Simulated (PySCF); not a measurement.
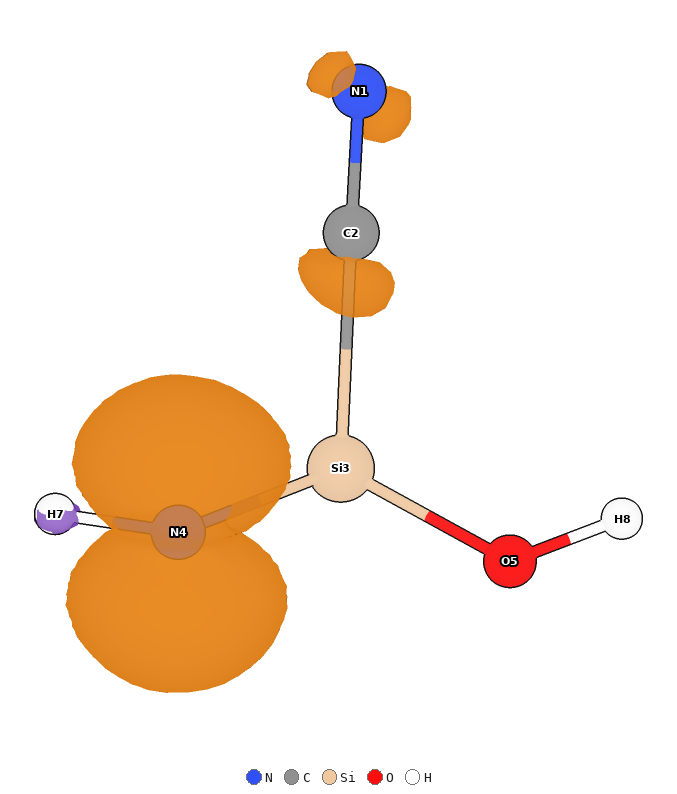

Figure. CH₃N₂OSi (doublet). Isosurfaces of the spin density at +0.04 (orange) and −0.04 e/Å³ (purple), seen across its widest extent.

Geometry: GFN2-xTB.

Method: PySCF, UKS B3LYP, pcH-1 on C H N O Si, non-relativistic, mean-field spin-orbit, GIAO.

```yaml
atoms:
  - { symbol: N, position_ang: [-1.6453, 2.0150, 0.4365] }
  - { symbol: C, position_ang: [-0.9414, 1.1556, 0.1800] }
  - { symbol: Si, position_ang: [0.2544, -0.2563, -0.2958] }
  - { symbol: N, position_ang: [-0.5326, -1.5729, 0.3571] }
  - { symbol: O, position_ang: [1.6370, -0.0628, 0.5188] }
  - { symbol: H, position_ang: [0.4495, 0.0019, -1.7238] }
  - { symbol: H, position_ang: [-1.3177, -2.0353, -0.0691] }
  - { symbol: H, position_ang: [2.1052, 0.7642, 0.5718] }
```

**Where is the unpaired spin?**

The unpaired spin (1 electron) lies mostly on N4 (about 0.8) and Si3 (about 0.1), in electrons by Hirshfeld's partition.

Cost: the PySCF run behind this (8 atoms in its input) took 17 s of wall time on one thread of Arm Neoverse V2, with a peak memory of 0.64 GiB. The host was shared, so the time is rough.
